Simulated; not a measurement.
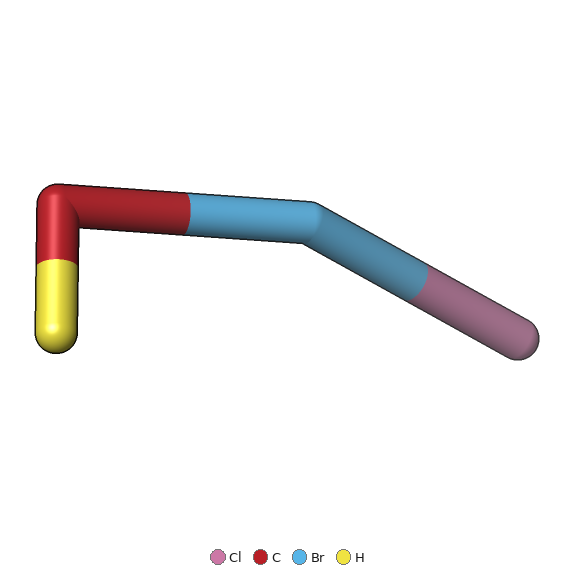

The picture shows the input geometry.

The calculation was set up as follows.

```yaml
crystal:
  periodic: [false, false, false]
  atoms:
    - {symbol: Cl, position_ang: [0.545096, -2.227587, 2.949601]}
    - {symbol: C, position_ang: [0.263207, 0.061057, -0.543784]}
    - {symbol: Br, position_ang: [0.737168, -1.319522, 0.932939]}
    - {symbol: H, position_ang: [0.581813, 0.949007, 0.031001]}
basis:
  gaussian: {orbitals: def2-SVPD}
total_charge: -1
hamiltonian: {xc: pbe, dispersion: d4}
relax: {f_tol: 0.03, max_steps: 250}
```

Command:

```sh
dft run in.yaml --threads 2 --pin off --events-out ev --progress --plain --max-ram 4352MiB
```

Output (its end):

```
mean field -83591.09109727 eV, -3071.9159377482 hartree, gradient 6.7e-6 eV, S^2 0.000000; 4 other end points of the search recorded, 0 dependent functions left out
the calculation of the forces begins
reference -83591.09113980 eV, -3071.9159393110 hartree; 30, 30 occupied and 66, 66 virtual orbitals, 948 factors
Total energy: -83591.17055555 eV, -3071.9188577859 hartree
Atom 0 at     0.411494    -2.418876     3.271960 Å, force     0.002590    -0.006235     0.004818 eV/Å
Atom 1 at     0.139286     0.064954    -0.464577 Å, force     0.007770    -0.005483     0.000168 eV/Å
Atom 2 at     0.974866    -1.199837     0.623293 Å, force    -0.009980     0.005645    -0.000906 eV/Å
Atom 3 at     0.601638     1.016714    -0.060918 Å, force    -0.000380     0.006073    -0.004081 eV/Å
Dipole moment:     0.532347     0.444570    -0.785576 e Å
```

Run time: the calculation behind this (4 atoms in its input) needed 10 s of wall time on 2 threads of Arm Neoverse V1. The host was shared with other jobs. The program was a development build.
